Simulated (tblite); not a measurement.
## Geometry relaxation of C₂H₁₂OSSi₃

- system: C₂H₁₂OSSi₃
- method: GFN2-xTB geometry optimisation, gas phase (tblite 0.8.0)

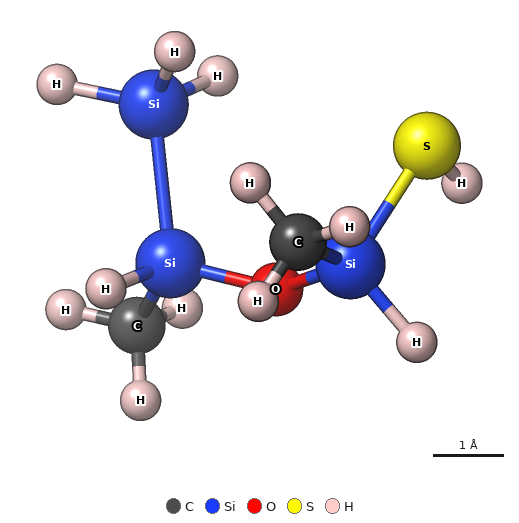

*The starting structure (ball-and-stick view, seen at a tilt).*

Bond lengths as drawn: C–H 1.09 to 1.10 Å, C–Si 1.84 to 1.86 Å, H–S 1.33 Å, H–Si 1.49 to 1.50 Å, O–Si 1.66 Å, Si–Si 2.35 Å and S–Si 2.14 Å.

**Results in brief**

- outcome: converged
- total energy: −626.3003 eV
- hardware: 1 CPU thread, shared host
- wall time: 2 s
- peak memory: 1.3 GiB

**The input**
```
{"job": {"xc": "GFN2-xTB", "basis": "xTB", "kind": "relax"}, "charge": 0, "multiplicity": 1}
C      2.304100     1.641800    -0.784700
Si     0.841000     0.892000     0.077100
Si     1.666300    -0.672900     1.625500
O     -0.237700     0.207700    -0.979200
Si    -1.690000    -0.598900    -0.980700
C     -2.873400    -0.073100     0.325000
S     -1.262800    -2.680400    -0.764700
H      1.971800     2.413300    -1.490500
H      2.866300     0.890200    -1.342500
H      2.975900     2.122900    -0.072800
H      0.120800     1.951600     0.828200
H      0.523600    -1.246000     2.403800
H      2.592700    -0.001100     2.572700
H      2.387000    -1.758900     0.911900
H     -2.303700    -0.411800    -2.323100
H     -3.813500    -0.624100     0.273200
H     -2.456500    -0.235600     1.331600
H     -3.107100     0.987000     0.241400
H     -0.514800    -2.794200    -1.859700
```

The first line tells a small driver script what to run in tblite; the rest is the geometry in Å.

Run as:
```bash
OMP_NUM_THREADS=1 python <driver script> task.json out
```

**Output**
```
step      E/eV     max force
  0    -626.02202    1.832
  1    -626.12060    0.693
  2    -626.15003    0.367
  3    -626.17147    0.359
  4    -626.18510    0.366
  5    -626.19775    0.342
  6    -626.20834    0.258
  7    -626.22002    0.279
  8    -626.22976    0.245
  9    -626.23649    0.188
 10    -626.24036    0.141
 11    -626.24329    0.138
 12    -626.24662    0.150
 13    -626.25001    0.148
 14    -626.25319    0.131
 15    -626.25586    0.130
 16    -626.25776    0.119
 17    -626.25928    0.130
 18    -626.26090    0.108
 19    -626.26276    0.119
 20    -626.26479    0.132
 21    -626.26681    0.111
 22    -626.26880    0.133
 23    -626.27089    0.110
 24    -626.27307    0.122
 25    -626.27491    0.093
 26    -626.27612    0.077
 27    -626.27694    0.066
 28    -626.27775    0.069
 29    -626.27879    0.091
 30    -626.28001    0.105
 31    -626.28122    0.101
 32    -626.28224    0.066
 33    -626.28302    0.057
 34    -626.28353    0.057
 35    -626.28392    0.053
 36    -626.28432    0.058
 37    -626.28478    0.077
 38    -626.28525    0.065
 39    -626.28569    0.069
 40    -626.28618    0.083
 41    -626.28683    0.079
 42    -626.28761    0.088
 43    -626.28826    0.066
 44    -626.28869    0.057
 45    -626.28905    0.054
 46    -626.28951    0.055
 47    -626.29007    0.064
 48    -626.29053    0.042
 49    -626.29078    0.042
 50    -626.29096    0.042
 51    -626.29120    0.039
 52    -626.29120    0.039
 53    -626.29134    0.032
 54    -626.29150    0.023
 55    -626.29158    0.026
 56    -626.29181    0.033
 57    -626.29195    0.023
 58    -626.29207    0.030
 59    -626.29215    0.028
 60    -626.29228    0.034
 61    -626.29244    0.038
 62    -626.29262    0.027
 63    -626.29277    0.028
 64    -626.29289    0.027
 65    -626.29302    0.030
 66    -626.29316    0.031
 67    -626.29331    0.030
 68    -626.29346    0.035
 69    -626.29361    0.037
 70    -626.29381    0.036
 71    -626.29406    0.035
 72    -626.29433    0.038
 73    -626.29458    0.042
 74    -626.29477    0.033
 75    -626.29492    0.026
 76    -626.29508    0.031
 77    -626.29529    0.041
 78    -626.29557    0.057
 79    -626.29587    0.054
 80    -626.29612    0.035
 81    -626.29627    0.028
 82    -626.29637    0.023
 83    -626.29645    0.023
 84    -626.29652    0.020
 85    -626.29660    0.024
 86    -626.29668    0.027
 87    -626.29676    0.024
 88    -626.29685    0.028
 89    -626.29697    0.035
 90    -626.29712    0.046
 91    -626.29728    0.039
 92    -626.29740    0.026
 93    -626.29748    0.019
 94    -626.29755    0.032
 95    -626.29764    0.038
 96    -626.29776    0.033
 97    -626.29787    0.028
 98    -626.29795    0.024
 99    -626.29803    0.031
100    -626.29812    0.031
101    -626.29823    0.022
102    -626.29835    0.026
103    -626.29848    0.028
104    -626.29860    0.038
105    -626.29871    0.030
106    -626.29880    0.023
107    -626.29886    0.020
108    -626.29891    0.023
109    -626.29899    0.030
110    -626.29908    0.026
111    -626.29918    0.031
112    -626.29929    0.023
113    -626.29938    0.026
114    -626.29947    0.025
115    -626.29955    0.022
116    -626.29962    0.022
117    -626.29968    0.021
118    -626.29975    0.020
119    -626.29980    0.017
120    -626.29984    0.014
121    -626.29987    0.016
122    -626.29990    0.012
123    -626.29991    0.009
124    -626.29992    0.006
125    -626.29993    0.007
126    -626.29994    0.011
127    -626.29996    0.016
128    -626.29999    0.015
129    -626.30000    0.007
130    -626.30000    0.006
131    -626.30001    0.007
132    -626.30002    0.013
133    -626.30003    0.018
134    -626.30005    0.016
135    -626.30006    0.009
136    -626.30007    0.007
137    -626.30008    0.006
138    -626.30009    0.010
139    -626.30009    0.009
140    -626.30010    0.008
141    -626.30011    0.008
142    -626.30012    0.009
143    -626.30013    0.011
144    -626.30013    0.008
145    -626.30014    0.004
146    -626.30014    0.005
147    -626.30015    0.006
148    -626.30015    0.008
149    -626.30016    0.008
150    -626.30017    0.008
151    -626.30019    0.008
152    -626.30020    0.011
153    -626.30021    0.011
154    -626.30022    0.009
155    -626.30023    0.007
156    -626.30024    0.007
157    -626.30025    0.009
158    -626.30026    0.009
159    -626.30026    0.007
160    -626.30027    0.005
161    -626.30028    0.006
162    -626.30028    0.007
163    -626.30029    0.008
164    -626.30029    0.005
165    -626.30030    0.005
166    -626.30030    0.004
167    -626.30031    0.003
```

**Trajectory as extended XYZ (Å, eV, eV/Å), 12 frames, from step=0 to step=167**
```
19
Properties=species:S:1:pos:R:3:forces:R:3 step=0 energy=-626.02202
C     2.3041    1.6418   -0.7847    0.3220   0.5440  -0.8740
Si    0.8410    0.8920    0.0771   -0.5190  -0.7150   1.1940
Si    1.6663   -0.6729    1.6255   -0.4130   0.0570  -0.2650
O    -0.2377    0.2077   -0.9792   -0.6890  -0.1800   0.2460
Si   -1.6900   -0.5989   -0.9807    1.1520   0.3980  -1.3680
C    -2.8734   -0.0731    0.3250   -0.5350   0.2570   1.2530
S    -1.2628   -2.6804   -0.7647    0.1110  -0.2830  -0.0510
H     1.9718    2.4133   -1.4905    0.2790  -0.1800   0.0620
H     2.8663    0.8902   -1.3425   -0.0010   0.2250   0.0530
H     2.9759    2.1229   -0.0728   -0.1550  -0.1750  -0.1100
H     0.1208    1.9516    0.8282   -0.0870  -0.0320  -0.3020
H     0.5236   -1.2460    2.4038    0.4970   0.0690  -0.1630
H     2.5927   -0.0011    2.5727   -0.1980  -0.2600  -0.1880
H     2.3870   -1.7589    0.9119   -0.1160   0.1530   0.3460
H    -2.3037   -0.4118   -2.3231    0.4150   0.0270   0.3450
H    -3.8135   -0.6241    0.2732    0.1690   0.0730  -0.0150
H    -2.4565   -0.2356    1.3316   -0.1900   0.0700  -0.3240
H    -3.1071    0.9870    0.2414    0.0200  -0.0940   0.0110
H    -0.5148   -2.7942   -1.8597   -0.0630   0.0470   0.1510
19
Properties=species:S:1:pos:R:3:forces:R:3 step=15 energy=-626.25586
C     2.2610    1.6526   -0.8382    0.0150   0.0180  -0.0310
Si    0.8224    0.9006    0.1582    0.0320   0.0460  -0.0180
Si    1.6193   -0.7074    1.6236   -0.0690   0.0540  -0.0490
O    -0.2548    0.2364   -0.9041    0.0040  -0.0290   0.1140
Si   -1.6572   -0.5692   -0.9985    0.0600   0.0430  -0.1070
C    -2.8749   -0.0693    0.3569    0.0420  -0.0020  -0.0150
S    -1.2660   -2.6802   -0.7651   -0.0140   0.0370  -0.0170
H     1.9607    2.4140   -1.5535   -0.0960  -0.0410   0.0210
H     2.8246    0.9015   -1.3872   -0.0360  -0.0140   0.0230
H     2.9481    2.1253   -0.1395   -0.0120  -0.0290  -0.0350
H     0.0459    2.0165    0.7407    0.0470  -0.0580   0.0060
H     0.5828   -1.3422    2.4419   -0.0340  -0.0040   0.0190
H     2.5564   -0.0661    2.5508    0.0280   0.0080   0.0570
H     2.3621   -1.8030    0.9924    0.0020  -0.0140  -0.0440
H    -2.0886   -0.3285   -2.3707    0.0060  -0.0060   0.0560
H    -3.8050   -0.6260    0.2904    0.0410   0.0130  -0.0090
H    -2.4529   -0.2406    1.3449   -0.0110  -0.0220  -0.0110
H    -3.1089    0.9884    0.2787   -0.0120  -0.0160  -0.0010
H    -0.4847   -2.7934   -1.8292    0.0090   0.0160   0.0430
19
Properties=species:S:1:pos:R:3:forces:R:3 step=30 energy=-626.28001
C     2.2201    1.6441   -0.8779    0.0020   0.0160  -0.0190
Si    0.8478    0.9212    0.2251    0.0740   0.0320  -0.0490
Si    1.6031   -0.7144    1.6690    0.0320   0.0010   0.0130
O    -0.2122    0.2274   -0.8273    0.0120   0.0100  -0.0070
Si   -1.6183   -0.5402   -1.0142   -0.0180   0.0290   0.0390
C    -2.8484   -0.0714    0.3336   -0.0710   0.0150   0.0760
S    -1.3133   -2.6605   -0.7943    0.0110  -0.0350  -0.0120
H     1.8303    2.3626   -1.5954    0.0050  -0.0180   0.0170
H     2.7413    0.8732   -1.4423   -0.0330   0.0150   0.0360
H     2.9585    2.1568   -0.2665   -0.0250  -0.0160  -0.0260
H     0.0808    2.0419    0.8016    0.0160  -0.0200   0.0140
H     0.5450   -1.3564    2.4588    0.0110   0.0110  -0.0150
H     2.5532   -0.1334    2.6284   -0.0170  -0.0350  -0.0090
H     2.3129   -1.7939    0.9665   -0.0100   0.0070   0.0430
H    -2.0004   -0.2527   -2.3851   -0.0210   0.0130  -0.0570
H    -3.7683   -0.6384    0.2466   -0.0390  -0.0250  -0.0120
H    -2.4325   -0.2704    1.3183    0.0130  -0.0250   0.0230
H    -3.1040    0.9821    0.2968    0.0200   0.0330  -0.0530
H    -0.4051   -2.7682   -1.7493    0.0400  -0.0070  -0.0030
19
Properties=species:S:1:pos:R:3:forces:R:3 step=45 energy=-626.28905
C     2.2043    1.6444   -0.9185   -0.0060  -0.0080  -0.0010
Si    0.8826    0.9186    0.2405   -0.0060  -0.0170  -0.0280
Si    1.6198   -0.7266    1.6856    0.0090  -0.0090   0.0120
O    -0.2179    0.2304   -0.7747   -0.0070  -0.0080  -0.0220
Si   -1.6223   -0.5306   -1.0076   -0.0140  -0.0080   0.0520
C    -2.8744   -0.0757    0.3325   -0.0060   0.0060   0.0000
S    -1.3007   -2.6611   -0.8501   -0.0110   0.0430   0.0010
H     1.7738    2.3404   -1.6339    0.0000  -0.0060   0.0000
H     2.7112    0.8671   -1.4851   -0.0030   0.0020  -0.0010
H     2.9596    2.1801   -0.3511   -0.0100  -0.0050   0.0080
H     0.1332    2.0289    0.8578    0.0190   0.0100  -0.0010
H     0.5148   -1.3320    2.4389    0.0150  -0.0080   0.0090
H     2.5568   -0.1826    2.6787   -0.0200  -0.0140  -0.0300
H     2.3137   -1.8356    1.0149   -0.0050   0.0240   0.0160
H    -1.9913   -0.2051   -2.3798    0.0130  -0.0090   0.0380
H    -3.8039   -0.6266    0.2288    0.0210  -0.0030  -0.0290
H    -2.4772   -0.2836    1.3241    0.0010  -0.0100  -0.0250
H    -3.1071    0.9841    0.2874   -0.0060  -0.0070  -0.0020
H    -0.2850   -2.7254   -1.6959    0.0140   0.0290   0.0030
19
Properties=species:S:1:pos:R:3:forces:R:3 step=60 energy=-626.29228
C     2.2002    1.6365   -0.9332    0.0010  -0.0060   0.0060
Si    0.8922    0.9089    0.2382   -0.0210   0.0020   0.0150
Si    1.6196   -0.7363    1.6912   -0.0130   0.0210  -0.0230
O    -0.2192    0.2321   -0.7712    0.0010   0.0140   0.0040
Si   -1.6267   -0.5225   -0.9993    0.0090   0.0020   0.0040
C    -2.8872   -0.0773    0.3323   -0.0130   0.0040  -0.0030
S    -1.2906   -2.6480   -0.8599    0.0060  -0.0060   0.0000
H     1.7588    2.3279   -1.6461   -0.0040  -0.0010  -0.0050
H     2.7086    0.8630   -1.5024    0.0090  -0.0100  -0.0050
H     2.9536    2.1794   -0.3709    0.0120  -0.0010   0.0050
H     0.1636    2.0294    0.8656    0.0100  -0.0170  -0.0110
H     0.5166   -1.3404    2.4472   -0.0010  -0.0070   0.0070
H     2.5537   -0.1888    2.6812    0.0090   0.0080   0.0050
H     2.3174   -1.8453    1.0297    0.0090  -0.0100  -0.0080
H    -1.9911   -0.1919   -2.3706   -0.0040   0.0020   0.0170
H    -3.8124   -0.6289    0.2050   -0.0170  -0.0050  -0.0110
H    -2.5073   -0.2955    1.3275    0.0160  -0.0140  -0.0080
H    -3.1197    0.9820    0.2925   -0.0150   0.0130   0.0030
H    -0.2399   -2.6751   -1.6643    0.0070   0.0080   0.0100
19
Properties=species:S:1:pos:R:3:forces:R:3 step=75 energy=-626.29492
C     2.2147    1.6117   -0.9296    0.0000   0.0050  -0.0140
Si    0.8850    0.9120    0.2361    0.0130  -0.0060  -0.0030
Si    1.6233   -0.7353    1.6789    0.0030  -0.0070   0.0060
O    -0.2459    0.2673   -0.7720   -0.0060   0.0140  -0.0070
Si   -1.6456   -0.5013   -1.0018    0.0020  -0.0070   0.0060
C    -2.9204   -0.0860    0.3267    0.0050  -0.0040  -0.0040
S    -1.2645   -2.6183   -0.8437   -0.0040  -0.0200  -0.0130
H     1.7863    2.3024   -1.6507    0.0000   0.0120  -0.0130
H     2.7206    0.8304   -1.4911   -0.0130  -0.0210   0.0070
H     2.9725    2.1499   -0.3679   -0.0130  -0.0040   0.0150
H     0.1731    2.0399    0.8633    0.0050   0.0170   0.0090
H     0.5463   -1.3623    2.4555    0.0070   0.0130  -0.0170
H     2.5612   -0.1654    2.6553   -0.0020  -0.0180  -0.0090
H     2.3304   -1.8337    1.0051   -0.0020   0.0140   0.0110
H    -2.0196   -0.1766   -2.3719    0.0160  -0.0020   0.0180
H    -3.8423   -0.6383    0.1755    0.0020   0.0070   0.0010
H    -2.5435   -0.3346    1.3162   -0.0150   0.0030   0.0020
H    -3.1576    0.9734    0.3168    0.0000  -0.0080  -0.0020
H    -0.1839   -2.6261   -1.6080    0.0020   0.0130   0.0080
19
Properties=species:S:1:pos:R:3:forces:R:3 step=91 energy=-626.29728
C     2.2225    1.5884   -0.9367   -0.0120  -0.0030   0.0060
Si    0.8807    0.9308    0.2417    0.0280   0.0030  -0.0270
Si    1.6308   -0.7275    1.6630    0.0040  -0.0070   0.0130
O    -0.2774    0.3027   -0.7448    0.0010   0.0030  -0.0010
Si   -1.6589   -0.4944   -0.9888    0.0000   0.0070   0.0010
C    -2.9556   -0.1010    0.3251    0.0010  -0.0050  -0.0050
S    -1.2415   -2.6067   -0.8559    0.0110   0.0040   0.0040
H     1.8158    2.2796   -1.6711    0.0130  -0.0110   0.0190
H     2.7142    0.7854   -1.4821   -0.0240   0.0160   0.0140
H     2.9878    2.1144   -0.3721   -0.0170  -0.0010  -0.0290
H     0.2008    2.0735    0.8780    0.0070   0.0030  -0.0080
H     0.5573   -1.3617    2.4356   -0.0040  -0.0080  -0.0010
H     2.5764   -0.1733    2.6392    0.0030  -0.0020   0.0070
H     2.3406   -1.8147    0.9752   -0.0080  -0.0020   0.0000
H    -2.0238   -0.1698   -2.3611    0.0070   0.0090   0.0070
H    -3.8765   -0.6451    0.1410   -0.0020   0.0060   0.0050
H    -2.6051   -0.3702    1.3189   -0.0050   0.0010  -0.0080
H    -3.1872    0.9598    0.3291   -0.0030  -0.0100   0.0010
H    -0.1106   -2.5607   -1.5418    0.0010  -0.0040   0.0020
19
Properties=species:S:1:pos:R:3:forces:R:3 step=106 energy=-626.29880
C     2.2214    1.5706   -0.9541    0.0010  -0.0020  -0.0010
Si    0.8928    0.9506    0.2566   -0.0020  -0.0050   0.0110
Si    1.6304   -0.7275    1.6648    0.0030  -0.0010  -0.0010
O    -0.2937    0.3364   -0.7040   -0.0050   0.0130   0.0070
Si   -1.6586   -0.4794   -0.9729    0.0080  -0.0040  -0.0010
C    -2.9875   -0.1176    0.3180    0.0030   0.0000   0.0010
S    -1.1974   -2.5846   -0.8488   -0.0190   0.0110   0.0080
H     1.8102    2.2564   -1.6900    0.0000   0.0060   0.0000
H     2.6868    0.7518   -1.4970   -0.0020  -0.0080  -0.0080
H     3.0076    2.0925   -0.4168    0.0000   0.0090  -0.0050
H     0.2454    2.1172    0.8837    0.0070  -0.0160   0.0050
H     0.5556   -1.3752    2.4239   -0.0120   0.0040   0.0010
H     2.5832   -0.2062    2.6519   -0.0020   0.0090  -0.0010
H     2.3278   -1.8056    0.9501    0.0040  -0.0070   0.0000
H    -2.0077   -0.1405   -2.3456    0.0010  -0.0090  -0.0060
H    -3.9039   -0.6568    0.1013    0.0020  -0.0050  -0.0090
H    -2.6632   -0.4074    1.3144    0.0080  -0.0030   0.0050
H    -3.2206    0.9424    0.3388   -0.0020   0.0020   0.0000
H    -0.0383   -2.5080   -1.4819    0.0070   0.0070  -0.0060
19
Properties=species:S:1:pos:R:3:forces:R:3 step=121 energy=-626.29987
C     2.2169    1.5596   -0.9739    0.0050  -0.0040  -0.0050
Si    0.9101    0.9601    0.2708   -0.0080   0.0030  -0.0010
Si    1.6290   -0.7360    1.6658    0.0000   0.0040  -0.0030
O    -0.3098    0.3819   -0.6700   -0.0020  -0.0020   0.0040
Si   -1.6529   -0.4595   -0.9638    0.0000  -0.0040   0.0060
C    -3.0056   -0.1300    0.3103   -0.0060  -0.0010   0.0020
S    -1.1670   -2.5585   -0.8303    0.0140   0.0060  -0.0050
H     1.7906    2.2421   -1.7044    0.0030   0.0080   0.0010
H     2.6586    0.7316   -1.5229    0.0030  -0.0090  -0.0080
H     3.0232    2.0792   -0.4652   -0.0030   0.0060   0.0050
H     0.2973    2.1330    0.9191    0.0050  -0.0050   0.0010
H     0.5382   -1.3726    2.4113   -0.0010  -0.0010   0.0050
H     2.5776   -0.2223    2.6610    0.0000  -0.0020   0.0020
H     2.3214   -1.8183    0.9525    0.0020  -0.0010   0.0020
H    -1.9824   -0.1318   -2.3440   -0.0030   0.0000  -0.0020
H    -3.9119   -0.6748    0.0659   -0.0020   0.0000   0.0000
H    -2.6951   -0.4376    1.3061    0.0010   0.0040  -0.0020
H    -3.2503    0.9269    0.3483   -0.0010   0.0000  -0.0010
H     0.0021   -2.4640   -1.4439   -0.0070  -0.0040   0.0000
19
Properties=species:S:1:pos:R:3:forces:R:3 step=136 energy=-626.30007
C     2.2181    1.5553   -0.9803    0.0000   0.0010   0.0010
Si    0.9145    0.9610    0.2711    0.0000   0.0000   0.0010
Si    1.6297   -0.7373    1.6658   -0.0020   0.0000   0.0000
O    -0.3197    0.3949   -0.6581    0.0030  -0.0030  -0.0020
Si   -1.6543   -0.4577   -0.9587    0.0000   0.0000   0.0020
C    -3.0150   -0.1343    0.3087   -0.0020   0.0020  -0.0010
S    -1.1497   -2.5524   -0.8248   -0.0020   0.0010   0.0020
H     1.7919    2.2439   -1.7051    0.0020   0.0000  -0.0020
H     2.6546    0.7279   -1.5348   -0.0050  -0.0010  -0.0010
H     3.0280    2.0703   -0.4722    0.0010  -0.0010   0.0020
H     0.3165    2.1372    0.9266    0.0000   0.0010   0.0000
H     0.5358   -1.3698    2.4107    0.0000  -0.0020   0.0010
H     2.5766   -0.2261    2.6639    0.0010   0.0010  -0.0010
H     2.3223   -1.8219    0.9562    0.0000   0.0010   0.0000
H    -1.9828   -0.1323   -2.3401    0.0020  -0.0020   0.0040
H    -3.9193   -0.6804    0.0603    0.0020  -0.0060  -0.0030
H    -2.7090   -0.4396    1.3065    0.0010   0.0020  -0.0020
H    -3.2620    0.9221    0.3435   -0.0020   0.0030   0.0040
H     0.0141   -2.4515   -1.4466    0.0010   0.0020  -0.0040
19
Properties=species:S:1:pos:R:3:forces:R:3 step=151 energy=-626.30019
C     2.2196    1.5535   -0.9806    0.0010  -0.0030   0.0020
Si    0.9154    0.9624    0.2721    0.0010   0.0040  -0.0020
Si    1.6297   -0.7365    1.6670    0.0020   0.0020   0.0000
O    -0.3204    0.3987   -0.6567    0.0000   0.0060   0.0030
Si   -1.6541   -0.4559   -0.9551    0.0070  -0.0020   0.0030
C    -3.0186   -0.1357    0.3089   -0.0010  -0.0010  -0.0040
S    -1.1417   -2.5480   -0.8178   -0.0010  -0.0050  -0.0020
H     1.7979    2.2493   -1.7015    0.0010  -0.0030   0.0050
H     2.6466    0.7245   -1.5402   -0.0020   0.0010  -0.0010
H     3.0357    2.0585   -0.4723   -0.0030  -0.0010  -0.0010
H     0.3199    2.1398    0.9277    0.0000  -0.0010  -0.0010
H     0.5373   -1.3695    2.4137    0.0000   0.0010   0.0010
H     2.5776   -0.2228    2.6633   -0.0020  -0.0020  -0.0020
H     2.3222   -1.8216    0.9581    0.0000   0.0020  -0.0010
H    -1.9817   -0.1359   -2.3377   -0.0010   0.0020   0.0000
H    -3.9171   -0.6911    0.0597   -0.0020   0.0000   0.0020
H    -2.7135   -0.4340    1.3092    0.0030   0.0030  -0.0060
H    -3.2741    0.9189    0.3377   -0.0030  -0.0010   0.0040
H     0.0094   -2.4453   -1.4630   -0.0010  -0.0020   0.0000
19
Properties=species:S:1:pos:R:3:forces:R:3 step=167 energy=-626.30031
C     2.2207    1.5461   -0.9817    0.0010   0.0010  -0.0010
Si    0.9169    0.9702    0.2779   -0.0020  -0.0010   0.0020
Si    1.6300   -0.7324    1.6683    0.0010   0.0000   0.0010
O    -0.3281    0.4144   -0.6434    0.0000   0.0000  -0.0010
Si   -1.6524   -0.4509   -0.9514    0.0000   0.0000   0.0020
C    -3.0254   -0.1417    0.3060   -0.0010  -0.0010   0.0010
S    -1.1311   -2.5412   -0.8129    0.0000  -0.0020  -0.0020
H     1.8046    2.2524   -1.6954    0.0000   0.0020  -0.0020
H     2.6288    0.7131   -1.5492    0.0000  -0.0010  -0.0010
H     3.0492    2.0350   -0.4779    0.0010   0.0000   0.0000
H     0.3316    2.1529    0.9328    0.0010   0.0000  -0.0010
H     0.5375   -1.3650    2.4150    0.0010  -0.0010   0.0010
H     2.5811   -0.2239    2.6641   -0.0020   0.0000   0.0000
H     2.3204   -1.8152    0.9538   -0.0020   0.0000   0.0010
H    -1.9753   -0.1331   -2.3355    0.0000   0.0020  -0.0010
H    -3.9161   -0.7100    0.0579    0.0000  -0.0010   0.0000
H    -2.7181   -0.4310    1.3082    0.0010   0.0000   0.0000
H    -3.2952    0.9095    0.3304    0.0000   0.0000  -0.0020
H     0.0109   -2.4398   -1.4744   -0.0020   0.0020   0.0020
```

Hardware used: one thread of AMD EPYC 7B13. The machine was shared with other jobs.
